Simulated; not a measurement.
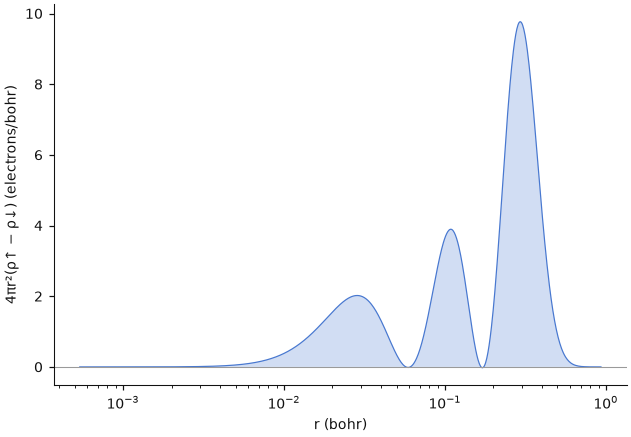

The neptunium ion Np⁶¹⁺; electrons: [Ar] 3d10 4s2 4p2 (high spin). Level of theory: scalar-relativistic Kohn-Sham, PBE, spin-polarised, spherical densities, finite nucleus. Computed with the in-house radial solver.

The plot shows the radial spin density.

> Read the plot.

The curve integrates to 2 unpaired electrons, held by 4p (+2). Its largest value, 9.77 electrons/bohr, lies near r = 0.29 bohr. Regions of the opposite sign are negligible.

The run behind this needed 0.17 s on one thread (processor not recorded).
